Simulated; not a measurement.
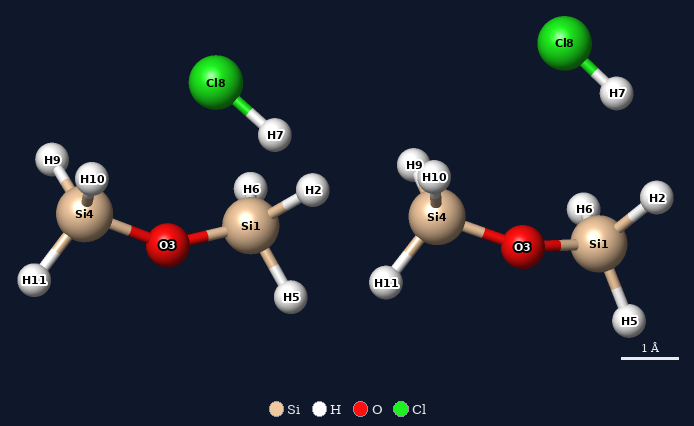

Two geometries of Si2H7OCl (started from a transition state, displaced along its imaginary mode), drawn at one scale. One is the start of a relaxation, the other its converged end. The picture is a ball-and-stick view, seen at a tilt.

These are results of an electronic-structure code, RKS PBE0-D4/def2-TZVP, not measurements. Settings: force threshold 0.005 eV/Å; at most 200 steps.

**Which one is relaxed?**

The right one is the relaxed one. The largest moves after the best rigid fit, 0.81 Å, are those of H7 and Cl8. By element the largest moves are Cl 0.81 Å, H 0.81 Å, Si 0.34 Å, O 0.26 Å. Some distances before and after: Si1–Cl8 2.726 → 3.831 Å, Si1–H7 1.871 → 2.971 Å, H7–Cl8 1.406 → 1.283 Å, Si1–H5 1.456 → 1.482 Å. Bond angles that change, for instance: H2–Si1–H5 91.0° → 108.3°, H2–Si1–O3 124.3° → 109.4°, O3–Si1–H5 105.1° → 109.3°. Among other motions, groups turn about O3–Si4 by about 40°, Si1–O3 by about 40°. The energy falls by 21.3 kcal/mol in 20 geometry steps. The largest force component goes from 1.8 to 0.0039 eV/Å.

Time and hardware: the PBE0-D4/def2-TZVP run behind this (11 atoms in its input) took 1.8 min (wall time) on 4 threads of AMD EPYC. Launch command: `dft run in.yaml --threads 4 --pin off --events-out ev --progress --plain --max-ram 9574MiB`. The host was shared with other jobs. The program was a development build.
